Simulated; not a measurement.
# NaCl (001) on SrMoO3(001): work function and capacitance

How does NaCl (001) on SrMoO3(001) act as a gate dielectric or work-function layer?

Method: plane-wave DFT, PBE-D3(BJ), built-in PAW.

### 1. The structure

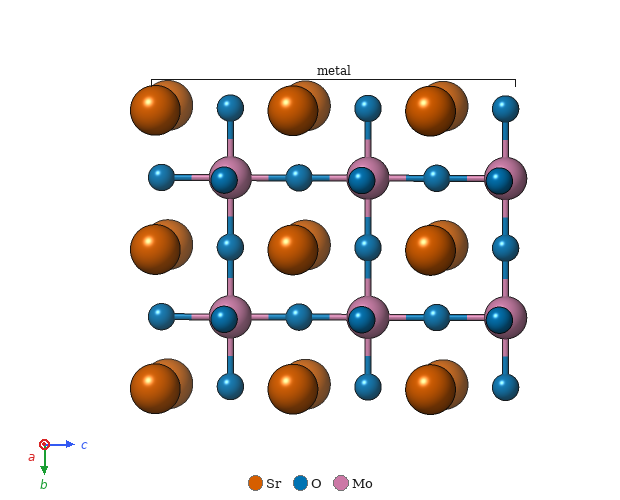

The cell as given, from the side, with the c axis across the page (strontium orange, oxygen blue, molybdenum pink). 1×2×1 cells are drawn. Some periodic images of atoms are drawn too.

The cell holds 15 atoms: 3 Sr, 9 O and 3 Mo. Cell: a = 3.988 Å, b = 3.988 Å, c = 27.889 Å, α = 90.0°, β = 90.0°, γ = 90.0°. Vacuum lies along c.

### 2. The bare metal

The metal alone, strained to the film's lattice, gives the work function from which the change is counted. The dipole correction removes the false field that a one-sided slab makes across the periodic vacuum, so each face gets a flat vacuum level of its own.

Input file input.yaml:

```yaml
crystal:
  lattice:
    - [3.98808225, 0.0, 0.0]
    - [0.0, 3.98808225, 0.0]
    - [0.0, 0.0, 27.8889831199]
  atoms:
    - { symbol: Sr, position: [0.0, 0.0, 0.322708073] }
    - { symbol: O, position: [0.5, 0.5, 0.322708073] }
    - { symbol: Mo, position: [0.5, 0.5, 0.3936248438] }
    - { symbol: O, position: [0.0, 0.5, 0.3936248438] }
    - { symbol: O, position: [0.5, 0.0, 0.3936248438] }
    - { symbol: Sr, position: [0.0, 0.0, 0.4645416146] }
    - { symbol: O, position: [0.5, 0.5, 0.4645416146] }
    - { symbol: Mo, position: [0.5, 0.5, 0.5354583854] }
    - { symbol: O, position: [0.0, 0.5, 0.5354583854] }
    - { symbol: O, position: [0.5, 0.0, 0.5354583854] }
    - { symbol: Sr, position: [0.0, 0.0, 0.6063751562] }
    - { symbol: O, position: [0.5, 0.5, 0.6063751562] }
    - { symbol: Mo, position: [0.5, 0.5, 0.677291927] }
    - { symbol: O, position: [0.0, 0.5, 0.677291927] }
    - { symbol: O, position: [0.5, 0.0, 0.677291927] }
kpoints:
  mp_grid: { grid: [8, 8, 1] }
hamiltonian:
  xc: pbe
  dispersion: d3bj
scf:
  occupations: { method: fermi_dirac, width: 0.1 }
  convergence: { dr2_threshold: 1.0e-09 }
efield:
  axis: 3
  dipole_correction: true
  ramp_position: 0.97
  ramp_width: 0.06
relax:
  f_tol: 0.005
  max_steps: 90
  constraints: [{ sites: [0, 1, 2, 3, 4, 5, 6] }]
output:
  write_potential: true
  write_density: true
  volumetric_format: npy
```

Started as:

```
dft run input.yaml --threads 8 --pin off --max-ram 12288MiB --backend cpu --events-out ev --progress --plain --runs-dir out
```

Numbers of over 12 decimals in the logs are rounded to 6 here.

What it wrote:

```text
Engine: dft, aarch64-unknown-linux-gnu
Pseudopotentials: kind: paw
Pseudopotential: Sr, paw, valence charge 10, recommended cutoff 420 eV (normal), Sr.paw
Pseudopotential: O, paw, valence charge 6, recommended cutoff 420 eV (normal), O.paw
Pseudopotential: Mo, paw, valence charge 14, recommended cutoff 420 eV (normal), Mo.paw
Functional definition: PBE
  parameter kappa = 0.804
  parameter beta = 0.066725
  exchange = pbe_x(kappa = kappa, mu = beta*pi^2/3)
  correlation = pbe_c(beta = beta)
Crystal: 15 atoms, lattice volume = 443.569 Å³
Basis set: ecut = 420 eV, 8693 PW (Γ), exchange–correlation on 54×54×384 points (8 copies of the dense FFT grid, shifted against one another)
Bands: 78, of which v1, the nominal top of the filled ones, is band 63 counted from 1 (62 counted from 0)
Symmetry: 8 space group operations
Space group: P4mm (ITA 99), of the structure as read, at distance tolerance 7.6e-5 Å
k-points: 15 of 64
Non-local potential: Sr, projectors of the file, l = 0: 3, l = 1: 2, l = 2: 2
Non-local potential: O, projectors of the file, l = 0: 2, l = 1: 2, l = 2: 1
Non-local potential: Mo, projectors of the file, l = 0: 3, l = 1: 2, l = 2: 2, l = 3: 1
PAW form: soft (Blöchl's): semilocal exchange-correlation on the pseudo side does not see the compensation charge
PAW one-centre angular grid: Sr, 110 points (default); XC on 64 Gauss nodes
PAW one-centre angular grid: O, 110 points (default); XC on 64 Gauss nodes
PAW one-centre angular grid: Mo, 590 points (default); XC on 64 Gauss nodes
Initial density: superposition of atomic densities (neutral atoms: chi_scale 0, normalization atom), corrected by the library's trained network
Initial wavefunctions: pseudopotential atomic-orbital guess
Functional: x = pbe(κ = 0.804, μ = 0.219515), c = pbe(β = 0.066725)
SCF iter   1: F=—  HF=-30622.035140 eV  |F-HF|=—  |Δ(HF+E_count)|=         —  Δρ=4.20e-3  dr2=2.93e-1  ethr=1.77e-3  p=-0.100 e·Å  D=-4.08e-2 V/Å  ΔV_dip=1.14 eV  dr2_dipole=1.52e-1  V_vac-E_F(+/−)=3.08/1.94 eV  ⟨swp⟩=14.1  Hψ=7262  notcnv=0  defer=2
efield: sawtooth ramp at fractional position 0.9700 (set: `efield.ramp_position`, or a place that a band, a saddle search or an elastic batch's reference lends), width 0.0600; the density the first Hamiltonian is built on has a dipole p = -0.100 e·Å; the dipole correction subtracts the counter field D = -4.08e-2 V/Å, which shifts the + side's vacuum level by +1.14 eV against the − side's; the planar-averaged density in the ramp window peaks in size at 2.6e-5 e/Å³
preconditioner: auto → LDOS  [metal: Δε(μ)=0.064 eV  Ē_g=12.214 eV  σ=0.100 eV  W_gap=0.16  n_scr=70 (ndim 8)  ℏωp=17.3 eV  f_vac=0.537  D(μ)=4.54/eV (n_scr^D=12)  β→1.0]
SCF iter   2: F=—  HF=-30622.030514 eV  |F-HF|=—  |Δ(HF+E_count)|=   4.63e-3  Δρ=3.46e-3  dr2=9.01e-2  ethr=2.32e-4  p=-0.076 e·Å  D=-3.10e-2 V/Å  ΔV_dip=0.87 eV  dr2_dipole=9.60e-3  V_vac-E_F(+/−)=2.92/2.05 eV  ⟨swp⟩=2.2  Hψ=1984  notcnv=0  defer=13
SCF iter   3: F=—  HF=-30622.022991 eV  |F-HF|=—  |Δ(HF+E_count)|=   7.52e-3  Δρ=8.50e-4  dr2=3.21e-3  ethr=7.15e-5  p=-0.073 e·Å  D=-2.97e-2 V/Å  ΔV_dip=0.83 eV  dr2_dipole=3.49e-5  V_vac-E_F(+/−)=2.89/2.06 eV  ⟨swp⟩=2.0  Hψ=1858  notcnv=0  defer=13
SCF iter   4: F=—  HF=-30622.022591 eV  |F-HF|=—  |Δ(HF+E_count)|=   4.00e-4  Δρ=1.97e-4  dr2=2.23e-4  ethr=2.55e-6  p=-0.072 e·Å  D=-2.94e-2 V/Å  ΔV_dip=0.82 eV  dr2_dipole=1.04e-4  V_vac-E_F(+/−)=2.89/2.07 eV  ⟨swp⟩=2.0  Hψ=1967  notcnv=0  defer=13
SCF iter   5: F=—  HF=-30622.022676 eV  |F-HF|=—  |Δ(HF+E_count)|=   8.51e-5  Δρ=6.19e-5  dr2=5.63e-5  ethr=1.77e-7  p=-0.070 e·Å  D=-2.86e-2 V/Å  ΔV_dip=0.80 eV  dr2_dipole=1.36e-7  V_vac-E_F(+/−)=2.88/2.08 eV  ⟨swp⟩=2.2  Hψ=1902  notcnv=0  defer=13
SCF iter   6: F=—  HF=-30622.024658 eV  |F-HF|=—  |Δ(HF+E_count)|=   1.98e-3  Δρ=2.50e-5  dr2=1.27e-5  ethr=4.47e-8  p=-0.069 e·Å  D=-2.82e-2 V/Å  ΔV_dip=0.79 eV  dr2_dipole=1.39e-6  V_vac-E_F(+/−)=2.88/2.09 eV  ⟨swp⟩=2.3  Hψ=2091  notcnv=0  defer=13
SCF iter   7: F=—  HF=-30622.024664 eV  |F-HF|=—  |Δ(HF+E_count)|=   6.49e-6  Δρ=2.60e-5  dr2=4.99e-6  ethr=1.01e-8  p=-0.068 e·Å  D=-2.78e-2 V/Å  ΔV_dip=0.77 eV  dr2_dipole=1.71e-6  V_vac-E_F(+/−)=2.88/2.10 eV  ⟨swp⟩=2.7  Hψ=1808  notcnv=0  defer=13
SCF iter   8: F=—  HF=-30622.025427 eV  |F-HF|=—  |Δ(HF+E_count)|=   7.63e-4  Δρ=1.25e-5  dr2=9.96e-7  ethr=3.96e-9  p=-0.067 e·Å  D=-2.75e-2 V/Å  ΔV_dip=0.77 eV  dr2_dipole=3.10e-7  V_vac-E_F(+/−)=2.88/2.11 eV  ⟨swp⟩=2.7  Hψ=1755  notcnv=0  defer=11
SCF iter   9: F=—  HF=-30622.025427 eV  |F-HF|=—  |Δ(HF+E_count)|=   2.84e-7  Δρ=4.75e-6  dr2=1.08e-7  ethr=7.90e-10  p=-0.067 e·Å  D=-2.74e-2 V/Å  ΔV_dip=0.76 eV  dr2_dipole=1.65e-10  V_vac-E_F(+/−)=2.88/2.11 eV  ⟨swp⟩=2.3  Hψ=1801  notcnv=0  defer=11
SCF iter  10: F=—  HF=-30622.025427 eV  |F-HF|=—  |Δ(HF+E_count)|=   1.12e-7  Δρ=1.61e-6  dr2=1.66e-8  ethr=8.54e-11  p=-0.067 e·Å  D=-2.74e-2 V/Å  ΔV_dip=0.76 eV  dr2_dipole=3.89e-10  V_vac-E_F(+/−)=2.88/2.11 eV  ⟨swp⟩=2.5  Hψ=1849  notcnv=0  defer=11
SCF iter  11: F=—  HF=-30622.025427 eV  |F-HF|=—  |Δ(HF+E_count)|=   1.14e-8  Δρ=6.24e-7  dr2=4.31e-9  ethr=1.31e-11  p=-0.067 e·Å  D=-2.74e-2 V/Å  ΔV_dip=0.76 eV  dr2_dipole=1.33e-9  V_vac-E_F(+/−)=2.88/2.11 eV  ⟨swp⟩=2.7  Hψ=1829  notcnv=0  defer=11
SCF iter  12: F=—  HF=-30622.025427 eV  |F-HF|=—  |Δ(HF+E_count)|=   2.36e-9  Δρ=2.57e-7  dr2=1.39e-9  ethr=3.42e-12  p=-0.067 e·Å  D=-2.74e-2 V/Å  ΔV_dip=0.76 eV  dr2_dipole=8.38e-10  V_vac-E_F(+/−)=2.88/2.11 eV  ⟨swp⟩=2.5  Hψ=1687  notcnv=0  defer=11
SCF iter  13: F=-30622.025427 eV  HF=-30622.025427 eV  |F-HF|=8.37e-11  |Δ(HF+E_count)|=  4.98e-10  Δρ=1.14e-7  dr2=2.03e-10  ethr=1.00e-12  p=-0.067 e·Å  D=-2.74e-2 V/Å  ΔV_dip=0.76 eV  dr2_dipole=1.05e-10  V_vac-E_F(+/−)=2.88/2.11 eV  ⟨swp⟩=9.2  Hψ=7443  notcnv=0
WARN: efield: at this solve's end the planar-averaged density reaches 1.12e-5 e/Å³ inside the ramp window [0.9341, 0.0659] (bound 1e-5 e/Å³); the window's nearer edge stands 7.16 Å from this solve's nearest atom along the axis. Its work functions, free energy, forces, stress, dipole, levels and responses can be off, and this figure does not tell by how much. A short vacuum, a low `basis.ecutwfc` or `basis.ecutrho_ratio` and negative occupations (`scf.occupations.method`) can put density there. See the manual's quickstart, § The vacuum guard
SCF 1 converged in 13 iterations: F = -30622.025427 eV  dr2 = 2.03e-10
  greatest PAW one-centre occupation: 0.998 electrons in one spin orbital (limit 2), on the Mo atom at site 7 (counted from 0), in its partial waves of l = 0
[...]
relax step   5: F+E_penalty+E_count = -30622.11962144 eV  Δ(F+E_penalty+E_count) = -1.447e-5 eV  max|allowed force component| = 1.229e-2 eV/Å  Δτ_max = 0.0024 Å  (8 SCF iters, accepted)
SCF iter   1: F=—  HF=-30622.116379 eV  |F-HF|=—  |Δ(HF+E_count)|=         —  Δρ=4.24e-5  dr2=2.01e-5  ethr=1.91e-7  p=-0.076 e·Å  D=-3.10e-2 V/Å  ΔV_dip=0.86 eV  dr2_dipole=3.94e-6  V_vac-E_F(+/−)=2.96/2.10 eV  ⟨swp⟩=2.1  Hψ=1934  notcnv=0  defer=14
efield: sawtooth ramp at fractional position 0.9700 (set: `efield.ramp_position`, or a place that a band, a saddle search or an elastic batch's reference lends), width 0.0600; the density the first Hamiltonian is built on has a dipole p = -0.076 e·Å; the dipole correction subtracts the counter field D = -3.10e-2 V/Å, which shifts the + side's vacuum level by +0.86 eV against the − side's; the planar-averaged density in the ramp window peaks in size at 1.1e-5 e/Å³
preconditioner: auto → LDOS  [metal: Δε(μ)=0.119 eV  Ē_g=12.288 eV  σ=0.100 eV  W_gap=0.28  n_scr=70 (ndim 8)  ℏωp=17.3 eV  f_vac=0.539  D(μ)=4.81/eV (n_scr^D=12)  β→1.0]
SCF iter   2: F=—  HF=-30622.118877 eV  |F-HF|=—  |Δ(HF+E_count)|=   2.50e-3  Δρ=2.99e-5  dr2=9.01e-6  ethr=1.60e-8  p=-0.076 e·Å  D=-3.11e-2 V/Å  ΔV_dip=0.87 eV  dr2_dipole=8.09e-7  V_vac-E_F(+/−)=2.96/2.10 eV  ⟨swp⟩=2.1  Hψ=2313  notcnv=0  defer=14
SCF iter   3: F=—  HF=-30622.119628 eV  |F-HF|=—  |Δ(HF+E_count)|=   7.51e-4  Δρ=7.72e-6  dr2=1.89e-7  ethr=7.15e-9  p=-0.076 e·Å  D=-3.10e-2 V/Å  ΔV_dip=0.87 eV  dr2_dipole=1.27e-9  V_vac-E_F(+/−)=2.96/2.10 eV  ⟨swp⟩=2.0  Hψ=2069  notcnv=0  defer=14
SCF iter   4: F=—  HF=-30622.119628 eV  |F-HF|=—  |Δ(HF+E_count)|=   4.51e-8  Δρ=2.90e-6  dr2=2.85e-8  ethr=1.50e-10  p=-0.076 e·Å  D=-3.10e-2 V/Å  ΔV_dip=0.87 eV  dr2_dipole=2.37e-9  V_vac-E_F(+/−)=2.96/2.10 eV  ⟨swp⟩=2.5  Hψ=2128  notcnv=0  defer=14
SCF iter   5: F=—  HF=-30622.119628 eV  |F-HF|=—  |Δ(HF+E_count)|=   1.01e-8  Δρ=1.24e-6  dr2=7.37e-9  ethr=2.26e-11  p=-0.076 e·Å  D=-3.10e-2 V/Å  ΔV_dip=0.87 eV  dr2_dipole=4.26e-10  V_vac-E_F(+/−)=2.96/2.10 eV  ⟨swp⟩=2.0  Hψ=1875  notcnv=0  defer=14
SCF iter   6: F=-30622.119628 eV  HF=-30622.119628 eV  |F-HF|=3.17e-10  |Δ(HF+E_count)|=  7.53e-10  Δρ=1.99e-7  dr2=1.46e-10  ethr=1.00e-12  p=-0.076 e·Å  D=-3.10e-2 V/Å  ΔV_dip=0.87 eV  dr2_dipole=1.78e-11  V_vac-E_F(+/−)=2.96/2.10 eV  ⟨swp⟩=7.8  Hψ=8387  notcnv=0
WARN: efield: at this solve's end the planar-averaged density reaches 1.14e-5 e/Å³ inside the ramp window [0.9341, 0.0659] (bound 1e-5 e/Å³); the window's nearer edge stands 7.16 Å from this solve's nearest atom along the axis. Its work functions, free energy, forces, stress, dipole, levels and responses can be off, and this figure does not tell by how much. A short vacuum, a low `basis.ecutwfc` or `basis.ecutrho_ratio` and negative occupations (`scf.occupations.method`) can put density there. See the manual's quickstart, § The vacuum guard
SCF 6 converged in 6 iterations: F = -30622.119628 eV  dr2 = 1.46e-10
relax step   6: F+E_penalty+E_count = -30622.11962828 eV  Δ(F+E_penalty+E_count) = -6.846e-6 eV  max|allowed force component| = 2.804e-3 eV/Å  Δτ_max = 0.0006 Å  (6 SCF iters, accepted)
NSCF: frozen V_eff on 15 k-points
the band table was solved once a step of the walk had ended and its energy, with any forces and stress, was formed, with the checks that follow a solve (6196 applications of the Hamiltonian). They found nothing against the state; the energy, forces and stress were not computed again (output.eigenvalues in the input reference)
WARN: The output density's exchange-correlation potential varies sharply where the density is thin. Do not read a vacuum level from v_tot or v_xc, or from such a field of the output density. On a cell that repeats whose density bears no net charge and no dipole along the vacuum's axis use v_es (v_loc + v_h of the components); under efield.dipole_correction with no amplitude use v_es + v_field, which holds any externa [...]
SCF converged after 6 iterations
Free energy (F): -30622.119628 eV
Harris-Foulkes:  -30622.119628 eV  (|F-HF|=3.17e-10)
Internal energy: -30621.948897 eV  (E = F + TS)
E sigma→0 (E₀):  -30622.034263 eV
Entropy (-TS):   -0.170731 eV (-11.382 meV/atom)
Fermi energy:    4.439928 eV
Dipole field:    D = -0.031038 V/Å  (p = -0.076085 e·Å, saw-weighted, corrected)
Work function:   Φ+ = 2.9626 eV   Φ− = 2.0969 eV
Levels:          The Fermi level and band energies are counted from a zero that moves with the ramp; work functions are not
Vacuum region:   at the solve's end the planar-averaged density reaches 1.14e-5 e/Å³ inside the ramp window [0.9341, 0.0659] (bound 1e-5 e/Å³)
--- Per-component energies (eV) ---
  E_band       = -1682.385551
  E_kinetic    = 3632.138509
  E_local      = -149374.088095  (includes V_loc(G=0)·N_el)
  E_nonlocal   = 1462.353783
  E_hartree    = 72743.948157
  E_xc         = -1734.481136
  E_vxc        = -2020.563171  (∫ρ·V_xc dr)
  E_paw        = -19107.594713  (= ΣΔE_a)
  E_vpaw       = -871.032161  (= ΣTr[D̂ρ^β])
  E_aug_tail   = 0.022126  (compensation charges beyond the density's cutoff)
  E_efield     = 0.001181  (sawtooth field / dipole correction)
  E_vefield    = 0.886260  (∫n·V_field dr)
  E_ewald      = 61758.861108
  E_disp       = -3.109817  (pairwise vdW)
  E_smearing   = -0.170731  (= −TS)
  E_closure    = -0.000000  (closes the sum)
  Σ components = -30622.119628   (vs F -30622.119628, Δ=0.00e0)
--- Forces (eV/Å), atoms counted from 1 ---
  atom   1  Sr     0.00000000     0.00000000     0.88365487
  atom   2  O      0.00000000     0.00000000    -0.97270889
  atom   3  Mo    -0.00000000     0.00000000    -0.22699437
  atom   4  O     -0.00000000     0.00000000    -0.02456504
  atom   5  O      0.00000000     0.00000000    -0.02456504
  atom   6  Sr     0.00000000     0.00000000     0.13581873
  atom   7  O     -0.00000000     0.00000000     0.22844025
  atom   8  Mo    -0.00000000     0.00000000     0.00280399
  atom   9  O      0.00000000     0.00000000    -0.00006456
  atom  10  O      0.00000000     0.00000000    -0.00006456
  atom  11  Sr     0.00000000     0.00000000     0.00026417
  atom  12  O      0.00000000     0.00000000    -0.00165201
  atom  13  Mo     0.00000000     0.00000000     0.00057244
  atom  14  O      0.00000000     0.00000000    -0.00049911
  atom  15  O      0.00000000     0.00000000    -0.00049911
  max |Σ_I F_I| component: 5.82e-5 eV/Å
--- Band table (eV; the first three rows and the last of 15) ---
  k-point 0: bands = [... 59 lower, 0.8954, 2.5495, 2.6598, 2.9264, 2.9264, 2.9708, 3.9786, 3.9786, ... 11 higher]
  k-point 1: bands = [... 59 lower, 0.7690, 2.9201, 3.0311, 3.1093, 3.2573, 3.4395, 3.9921, 4.0708, ... 11 higher]
  k-point 2: bands = [... 59 lower, 0.8875, 2.9746, 3.9408, 3.9430, 4.0396, 4.0846, 4.3411, 4.4922, ... 11 higher]
  k-point 14: bands = [... 59 lower, 1.6685, 5.2691, 5.2691, 5.6437, 5.6437, 5.8943, 5.9400, 6.0384, ... 11 higher]
--- Relaxed structure (6 steps of the walk, 6 accepted, 0 SCFs on fresh bases) ---
  F+E_penalty+E_count = -30622.11962828 eV   max|allowed force component| = 2.804e-3 eV/Å
  atoms:
    - { symbol: Sr, position: [0.0, 0.0, 0.322708073] }
    - { symbol: O, position: [0.5, 0.5, 0.322708073] }
    - { symbol: Mo, position: [0.5, 0.5, 0.3936248438] }
    - { symbol: O, position: [0.0, 0.5, 0.3936248438] }
    - { symbol: O, position: [0.5, 0.0, 0.3936248438] }
    - { symbol: Sr, position: [0.0, 0.0, 0.4645416146] }
    - { symbol: O, position: [0.5, 0.5, 0.4645416146] }
    - { symbol: Mo, position: [0.5, 0.5, 0.534390] }
    - { symbol: O, position: [0, 0.5, 0.534585] }
    - { symbol: O, position: [0.5, 0.0, 0.534585] }
    - { symbol: Sr, position: [0, 0.0, 0.610459] }
    - { symbol: O, position: [0.5, 0.5, 0.605379] }
    - { symbol: Mo, position: [0.5, 0.5, 0.674354] }
    - { symbol: O, position: [0, 0.5, 0.676380] }
    - { symbol: O, position: [0.5, 0.0, 0.676380] }
```

Run time: 38 s. Hardware: 8 threads of Arm Neoverse V2, shared host; peak memory 1.7 GiB; 4.9 min of CPU time.

This run has no spin polarisation, although Mo can carry a moment.

Step by step:

```csv
step,energy less that of the first step (eV),largest force component (eV/Å)
1,0.0000,1.7965
2,-0.0672,0.4484
3,-0.0939,0.0582
4,-0.0942,0.0096
5,-0.0942,0.0123
6,-0.0942,0.0028
```

The run keeps the 8 symmetry operations that it works with, so distortions that break them were not tested.

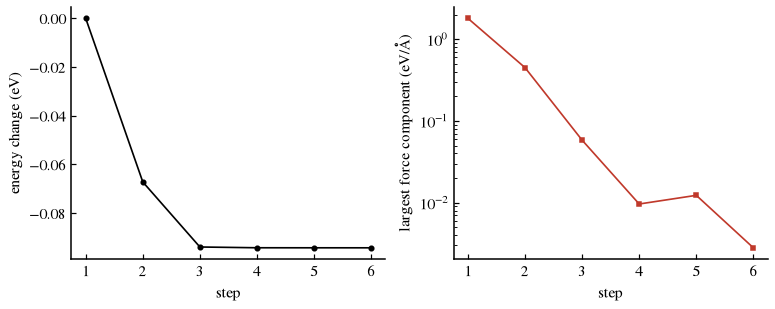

Energy and largest force along the relaxation.

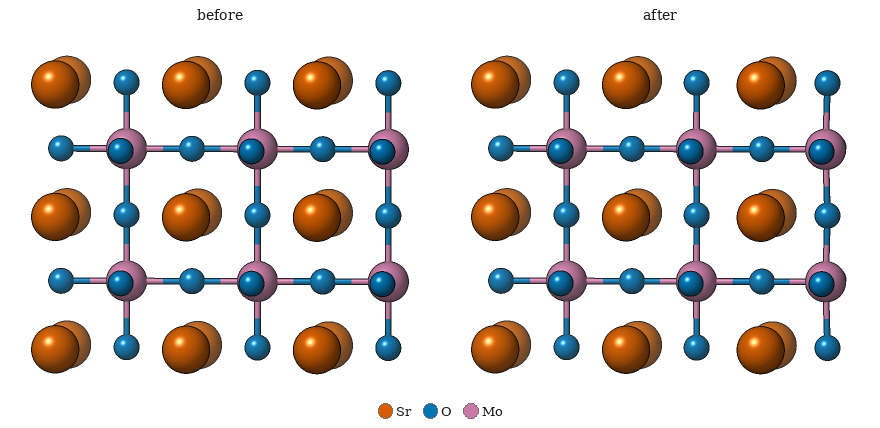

Before and after, at one scale.

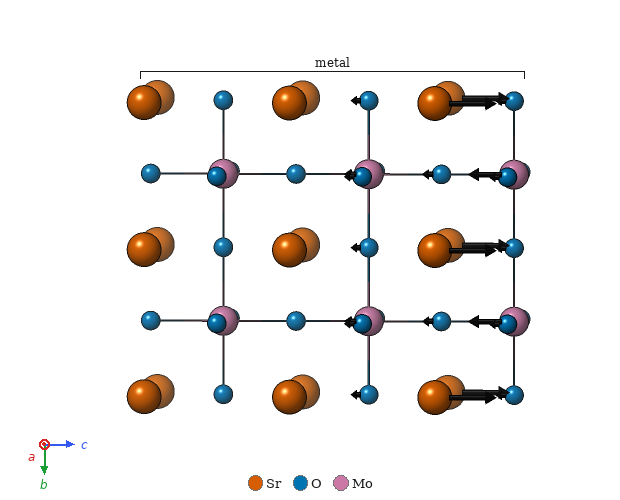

Displacements in the relaxation, exaggerated; the longest in the cell stands for 0.11 Å. 1×2×1 cells are drawn. Some periodic images of atoms are drawn too.

The atoms that moved most (Å):

```csv
atom,dx,dy,dz,length
Sr11,0.000,0.000,0.114,0.114
Mo13,0.000,0.000,-0.082,0.082
Mo8,0.000,0.000,-0.030,0.030
O12,0.000,0.000,-0.028,0.028
O14,0.000,0.000,-0.025,0.025
O15,0.000,0.000,-0.025,0.025
O10,0.000,0.000,-0.024,0.024
O9,0.000,0.000,-0.024,0.024
```

The relaxed structure:

```cif
data_structure
_symmetry_space_group_name_H-M 'P 1'
_symmetry_Int_Tables_number 1
_cell_length_a 3.9881
_cell_length_b 3.9881
_cell_length_c 27.8890
_cell_angle_alpha 90.000
_cell_angle_beta 90.000
_cell_angle_gamma 90.000
_cell_volume 443.57
loop_
_atom_site_label
_atom_site_type_symbol
_atom_site_fract_x
_atom_site_fract_y
_atom_site_fract_z
_atom_site_occupancy
Sr1 Sr 0.00000 0.00000 0.32271 1
O2 O 0.50000 0.50000 0.32271 1
Mo3 Mo 0.50000 0.50000 0.39362 1
O4 O 0.00000 0.50000 0.39362 1
O5 O 0.50000 0.00000 0.39362 1
Sr6 Sr 0.00000 0.00000 0.46454 1
O7 O 0.50000 0.50000 0.46454 1
Mo8 Mo 0.50000 0.50000 0.53439 1
O9 O 0.00000 0.50000 0.53458 1
O10 O 0.50000 0.00000 0.53458 1
Sr11 Sr 0.00000 0.00000 0.61046 1
O12 O 0.50000 0.50000 0.60538 1
Mo13 Mo 0.50000 0.50000 0.67435 1
O14 O 0.00000 0.50000 0.67638 1
O15 O 0.50000 0.00000 0.67638 1
```

This step gave:

```
energy at zero smearing        : -30622.0343 eV
work function, upper face      : 2.963 eV
work function, lower face      : 2.097 eV
dipole along the normal        : -0.07608 e·Å
step between the vacuum levels : 0.8658 eV
```

Running mean over 3.956 and then 2.82 Å of the planar mean; the ramp of the sawtooth is left out. The electron's electrostatic potential energy less the Fermi level by z:

```csv
z (Å),electron's electrostatic potential energy less the Fermi level (eV)
4,2.01
6,0.767
8,-4.21
10,-8.97
12,-9.95
14,-9.76
16,-9.70
18,-8.49
20,-2.75
22,2.27
24,2.96
```

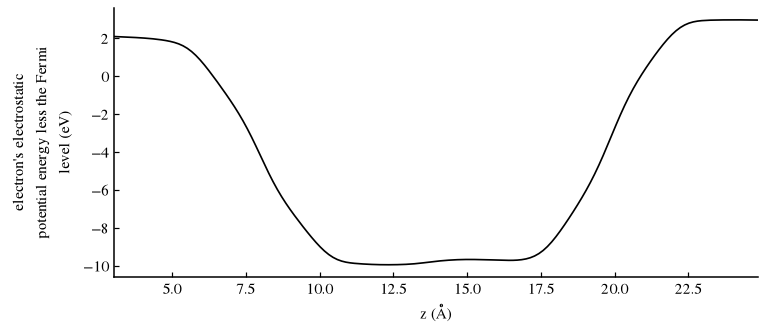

Electron's electrostatic potential energy less the Fermi level, plotted against z.

The relaxation took 6 steps and lowered the energy by 0.094 eV; the largest force on the free atoms ends at 0.0028 eV/Å.

The work function of the upper face is 2.96 eV.

(Part 1 of 7 ends here.)

[Logs are printed without paths, hosts, clocks, repeated set-up lines and the standing remarks that a program may print on its own settings, such as how far it seeks lower states.]

[Hosts, paths, dates, database ids (printed as entryN), source tags and the programs' standing remarks are cut or masked in the printed files.]

[Maps of the electrostatic potential energy from the program leave out the sawtooth potential of an applied field or a dipole correction, so their vacuum need not be flat; planar profiles and work functions include it.]
